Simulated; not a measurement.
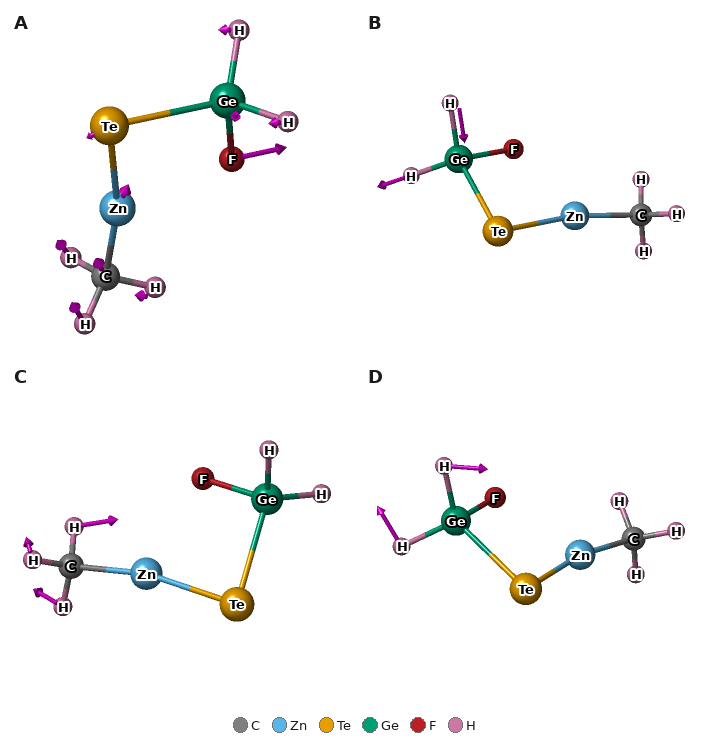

4 normal modes of one molecule or complex, as arrows. Harmonic vibrations computed with RKS PBE0-D4/def2-TZVP, core potentials on Te at a stationary point of the same level.

Question: Match the panels to the wavenumbers 168 cm⁻¹, 481 cm⁻¹, 693 cm⁻¹, 2162 cm⁻¹.

Answer: A: 168 cm⁻¹
B: 2162 cm⁻¹, out-of-phase stretching of 2 Ge–H bonds
C: 693 cm⁻¹, H–C–Zn bending
D: 481 cm⁻¹, H–Ge–Te bending

Cost: the PBE0-D4/def2-TZVP vibrational analysis behind this (10 atoms in its input) took 82 s on one NVIDIA H100 GPU, with 2 threads of AMD EPYC 7R13. The host and GPU were shared, so the time is rough. The program was a development build.
